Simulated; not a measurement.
# Electrostatic potential of H/Cu(111)

A slab of H/Cu(111) between vacuum on both sides (PBE, 12 × 12 k-points in the plane). The curve is the electrostatic potential energy of an electron, averaged over planes parallel to the surface; zero is the Fermi level.

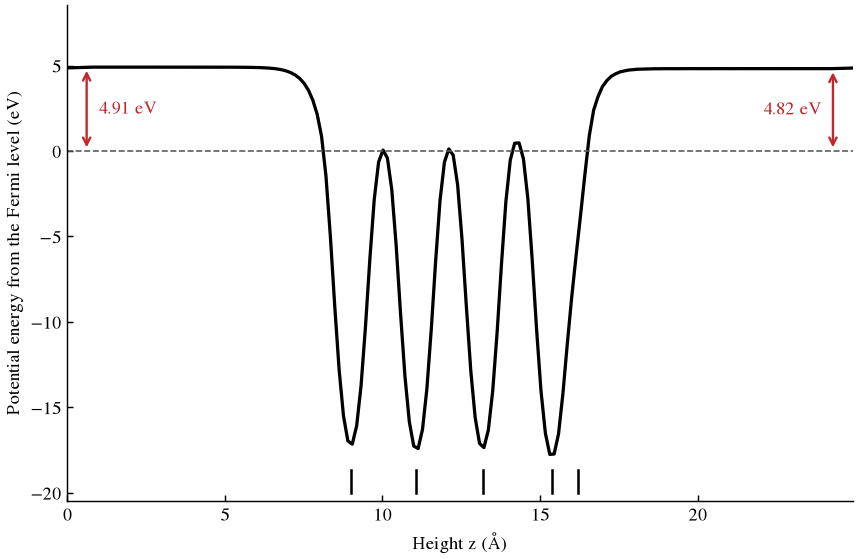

Away from the slab the potential is flat, and its height above the Fermi level is the work function: 4.82 eV on the upper face and 4.91 eV on the lower one. The difference of 0.09 eV is the step that the slab's dipole makes between its two sides. The ticks at the foot mark the five atomic layers, the adsorbate among them, 7.2 Å from the first to the last. There is one H atom to 5.6 Å² of surface. H sits on the upper face alone, in fcc hollows; whether it would rather sit elsewhere isn't told here. The lower face is bare. Near the atoms the curve depends on how their cores are smoothed; only its flat parts count here. With so few layers the work function can still change by about a tenth of an eV as the slab grows.

Unless a measurement is named, the values are calculated.

Cost of the run (relaxation of atoms, PBE, Cu4H, 5 atoms, k-mesh 12×12×1, cutoff 420 eV): 12 s of wall time on 4 threads of Arm Neoverse V2, shared host.
